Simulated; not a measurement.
# Single-point calculation of YbEu8Ag7 (part 1 of 3)

System: YbEu8Ag7 (defect cell, 16 atoms in the cell).
Method: DFT PBE, scalar-relativistic, plane waves, PAW, spin-polarised.

It belongs to a series of runs on one base structure; here: search for the state of the open shells. Figures and captions count atoms from 1; the log counts them from 0 in places.

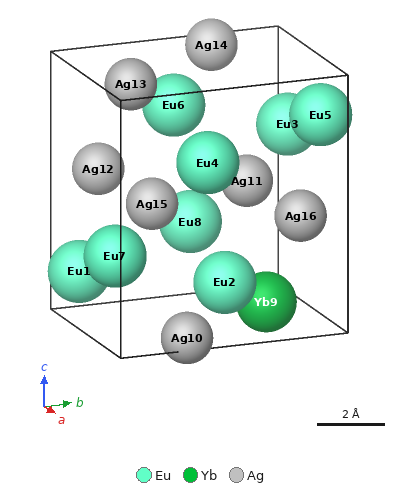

The structure (spheres-only view of the cell of the calculation, seen slightly off an axis; atoms are numbered from 1 in the order of the input). An atom can appear more than once, as a periodic image.

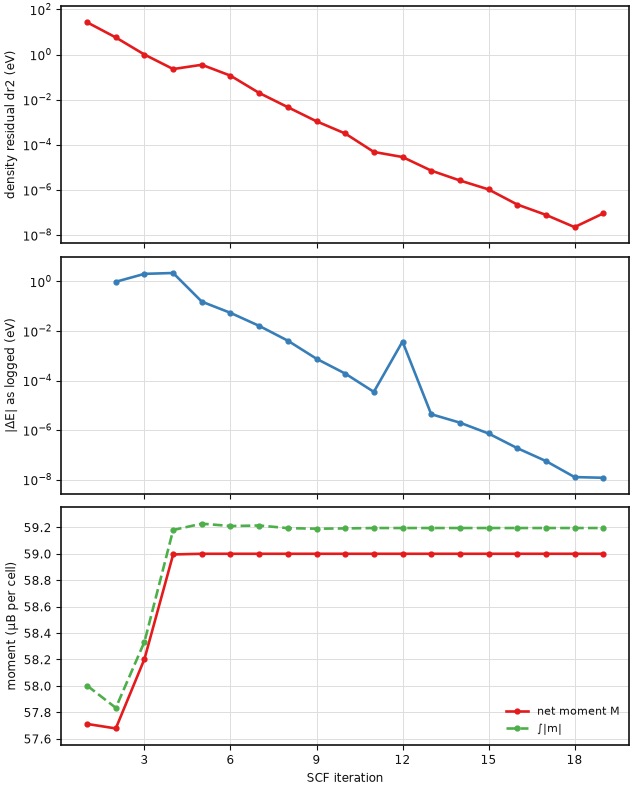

Convergence of the self-consistent field: density residual dr2, size of the energy change and magnetic moment against the SCF iteration. The residual comes down, with one marked jump up, by a factor of about 4, at step 19. The net moment goes from 57.7 to 59.0 μB per cell.

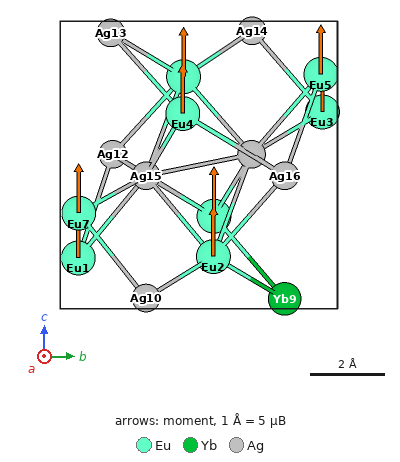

Magnetic moments of the sites as orange arrows (ball-and-stick view of the cell of the calculation, along the a axis; atoms are numbered from 1 in the order of the input); small moments hardly show. The run is collinear, so the axis drawn is arbitrary. Site moments: Eu2 (6.89 μB); Eu5, Eu8 (6.88 μB); Eu6 (6.87 μB); Eu1, Eu3, Eu4 (6.86 μB); Eu7 (6.85 μB); Yb9 (0.17 μB); Ag13, Ag14 (0.06 μB). They are counted near the atoms and needn't add up to the moment of the cell.

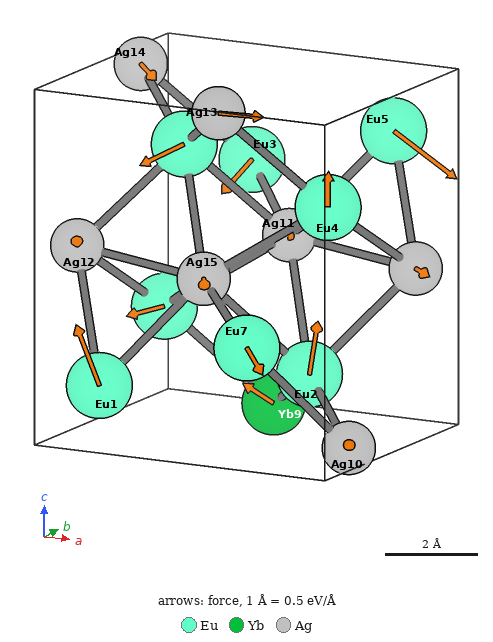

Forces on the atoms as orange arrows (ball-and-stick view of the cell of the calculation, seen slightly off an axis; atoms are numbered from 1 in the order of the input). The largest act on Eu5 (0.88 eV/Å); Eu1 (0.81 eV/Å); Eu2 (0.75 eV/Å); Eu3 (0.65 eV/Å), among others. 

The input that produced these results follows, with the program's output.

### Input
```yaml
crystal:
  lattice:
    - [0.0, 4.8059119007, 6.1790333043]
    - [0.0, 4.8059119007, -6.1790333043]
    - [-7.8620104432, 0.0, 0.0]
  atoms:
    - { symbol: Eu, position: [0.1932425312, 0.0655110729, 0.1766483698], spin: 7.53 }
    - { symbol: Eu, position: [0.6928254984, 0.5527747146, 0.1815128793], spin: 7.53 }
    - { symbol: Eu, position: [0.3137003673, 0.9457998166, 0.6845970362], spin: 7.53 }
    - { symbol: Eu, position: [0.8076798498, 0.4423201502, 0.679218682], spin: 7.53 }
    - { symbol: Eu, position: [0.8041575387, 0.9401860403, 0.8154733422], spin: 7.53 }
    - { symbol: Eu, position: [0.3110849405, 0.4450736371, 0.8071558681], spin: 7.53 }
    - { symbol: Eu, position: [0.7008085563, 0.0671199413, 0.3327644152], spin: 7.53 }
    - { symbol: Eu, position: [0.192063017, 0.5547286976, 0.3219924429], spin: 7.53 }
    - { symbol: Yb, position: [0.4509095046, 0.8095096005, 0.034541775], spin: 1.0 }
    - { symbol: Ag, position: [0.9401309444, 0.3098690556, 0.0373112569] }
    - { symbol: Ag, position: [0.5598690556, 0.6901309444, 0.5373112569] }
    - { symbol: Ag, position: [0.0598690556, 0.1901309444, 0.5373112569] }
    - { symbol: Ag, position: [0.5494290952, 0.1828915678, 0.9595993498] }
    - { symbol: Ag, position: [0.047545658, 0.6921221358, 0.9668864504] }
    - { symbol: Ag, position: [0.4401309444, 0.3098690556, 0.4626887431] }
    - { symbol: Ag, position: [0.9401309444, 0.8098690556, 0.4626887431] }
basis:
  ecutwfc: 420
  xc_grid: 2
kpoints:
  mp_grid: { grid: [1, 1, 1], shift: [0.0, 0.0, 0.0] }
hamiltonian:
  xc: pbe
scf:
  occupations: { method: gaussian, width: 0.05 }
output:
  forces: true
  stress: false
  eigenvalues: true
  populations: true
  hubbard: { sites: [{ species: Yb, l: f }] }
magnetization:
  spin_polarized: true
```

Launch command:
```bash
dft run input.yaml --threads 8 --pin off --max-ram 14336MiB --backend cpu --events-out ev --progress --plain --runs-dir out
```

### Log
```
Warning: where an SCF of this run starts from atoms to list the orders of its open shells, Eu (sites 0, 1, 2, 3, 4, 5, 6, 7, from 0) starts with 6.32 μB on its 4f shell and 0.68 μB on its 5d shell, in the place of the 7.53 μB that the deck gives it: its open shells can hold no more by Hund's first rule. To start from spheres of the given moment, type scf.initial_density.shell_occupations: []
Warning: where an SCF of this run starts from atoms to list the orders of its open shells, Yb (site 8, from 0) starts with 0.44 μB on its 4f shell and 0.44 μB on its 5d shell, in the place of the 1.00 μB that the deck gives it: its open shells can hold no more by Hund's first rule. To start from spheres of the given moment, type scf.initial_density.shell_occupations: []
Eu: projections on atomic orbitals take those of the free atom [Kr 4d10] 4f7 5s2 5p6 5d0 6s2, of charge +0.00 (hamiltonian.pseudopotentials.projection_atoms); the dataset's partial waves leave at most 1.0e-3 of an orbital's norm unspanned inside its sphere
Yb: projections on atomic orbitals take those of the free atom [Kr 4d10] 4f14 5s2 5p6 5d0 6s2, of charge +0.00 (hamiltonian.pseudopotentials.projection_atoms); the dataset's partial waves leave at most 1.5e-4 of an orbital's norm unspanned inside its sphere
Engine: dft, aarch64-unknown-linux-gnu
Pseudopotentials: kind: paw
Pseudopotential: Eu, paw, valence charge 17, recommended cutoff 420 eV (normal), Eu.paw
Pseudopotential: Yb, paw, valence charge 24, recommended cutoff 420 eV (normal), Yb.paw
Pseudopotential: Ag, paw, valence charge 19, recommended cutoff 420 eV (normal), Ag.paw
Functional definition: PBE
  parameter kappa = 0.804
  parameter beta = 0.06672455060314922
  exchange = pbe_x(kappa = kappa, mu = beta*pi^2/3)
  correlation = pbe_c(beta = beta)
Crystal: 16 atoms, lattice volume = 466.939 Å³
Basis set: ecut = 420 eV, 9147 PW (Γ), exchange–correlation on 108×108×108 points (8 copies of the dense FFT grid, shifted against one another)
Bands: 213, of which v1, the nominal top of the filled ones, is band 147 counted from 1 (146 counted from 0)
Symmetry: 1 space group operations
Space group: P1 (ITA 1), of the structure as read, at distance tolerance 7.8e-5 Å
Magnetic group: BNS 1.1 (UNI 1), of the structure as read, at distance tolerance 7.8e-5 Å
k-points: 1
Non-local potential: Eu, projectors of the file, l = 0: 3, l = 1: 2, l = 2: 2, l = 3: 3
Non-local potential: Yb, projectors of the file, l = 0: 3, l = 1: 2, l = 2: 2, l = 3: 3
Non-local potential: Ag, projectors of the file, l = 0: 3, l = 1: 2, l = 2: 2, l = 3: 1
PAW form: soft (Blöchl's): semilocal exchange-correlation on the pseudo side does not see the compensation charge
PAW one-centre angular grid: Eu, 590 points (default); XC on 64 Gauss nodes
PAW one-centre angular grid: Yb, 590 points (default); XC on 64 Gauss nodes
PAW one-centre angular grid: Ag, 590 points (default); XC on 64 Gauss nodes
Initial density: superposition of atomic densities (chi_scale 0.1, normalization cell)
Starting moments: Σ|m| = 61.24 μB on 9 of 16 sites
Initial wavefunctions: pseudopotential atomic-orbital guess
Functional: x = pbe(κ = 0.804, μ = 0.2195149727645171), c = pbe(β = 0.06672455060314922)
```

Time and hardware: the PBE single point behind this (16 atoms in its input) took 8.4 s (wall time) on 8 threads of Arm Neoverse V2, with a peak memory of 1 GiB. The host was shared, so the time is rough. The program was a development build.
